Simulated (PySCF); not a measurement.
## Electronic structure of C2H6Br2SSi2 in real space

```yaml
atoms:
  - { symbol: Br, position_ang: [2.6829, 0.4018, 1.8658] }
  - { symbol: Si, position_ang: [1.5402, 0.6019, -0.0292] }
  - { symbol: Br, position_ang: [3.0198, 0.9506, -1.6467] }
  - { symbol: C, position_ang: [0.5218, -0.9649, -0.3606] }
  - { symbol: C, position_ang: [-0.8347, -0.8341, 0.3309] }
  - { symbol: Si, position_ang: [-1.6116, 0.8788, 0.0202] }
  - { symbol: S, position_ang: [0.1069, 2.1890, 0.0908] }
  - { symbol: H, position_ang: [1.0463, -1.8597, -0.0209] }
  - { symbol: H, position_ang: [0.3778, -1.0741, -1.4379] }
  - { symbol: H, position_ang: [-1.5048, -1.6267, -0.0039] }
  - { symbol: H, position_ang: [-0.7029, -0.9766, 1.4075] }
  - { symbol: H, position_ang: [-2.1579, 0.9995, -1.3248] }
  - { symbol: H, position_ang: [-2.4881, 1.3149, 1.0909] }
```

Geometry: GFN2-xTB.

Level of theory: B3LYP/def2-SVPD, SCF density, gas phase in PySCF 2.14.0.

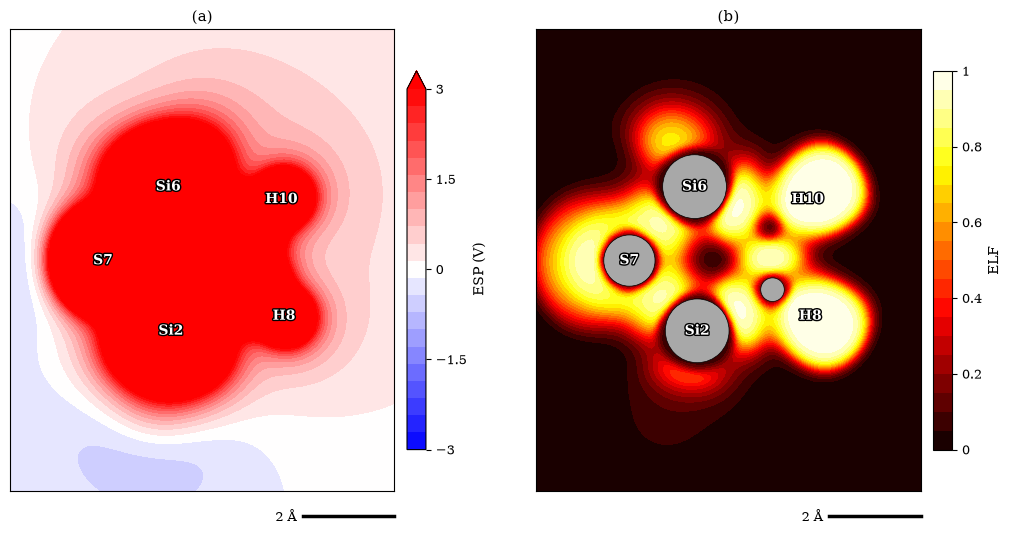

Figure 1. (a) molecular electrostatic potential; (b) electron localisation function on the plane of atoms Si2, S7 and Si6. Grey discs cover the atomic cores in the ELF map.

Describe what can be read from this map.

Answer.
- The plane passes through Si, S and H nuclei.
- Si–S (2.14 Å): the ELF peaks at about 0.90 between the atoms (localised, covalent bonding).
- The ELF also peaks beside S7, away from the bonds: lone-pair regions.
- In this plane, outside the dense part of the molecule, the potential is most negative (−0.5 V) near Br3, which lies off the plane.

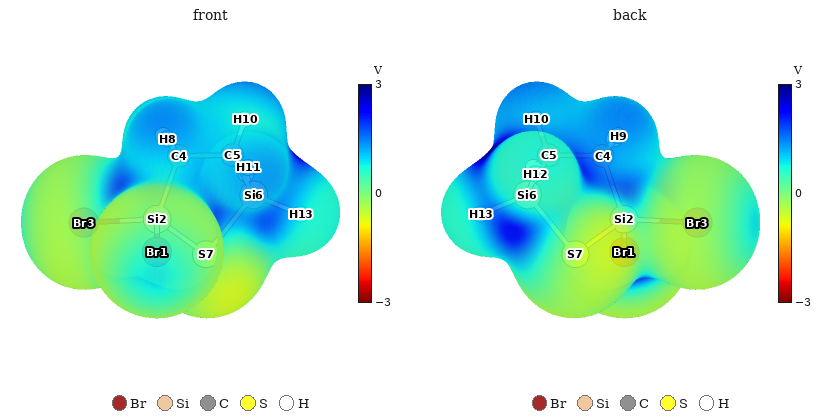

Figure 2. The electrostatic potential painted on the density surface at 0.004 e/bohr³, seen from the front and from behind; the colour scale runs from red (negative) to blue (positive).

Where is the surface potential most negative and most positive?

Answer. The most negative region (about −0.7 V) lies over S7, the most positive (about +2.7 V) over Si6. Br1 shows a σ-hole: about +0.9 V at the tip opposite its bond, against about −0.3 V on its flanks. Br3 shows a σ-hole: about +0.9 V at the tip opposite its bond, against about −0.3 V on its flanks.

The TDDFT B3LYP/def2-SVPD run behind this (13 atoms in its input) needed 2.5 min (wall time) on one thread of Arm Neoverse N1, with a peak memory of 1.1 GiB. The host was shared, so the time is rough.
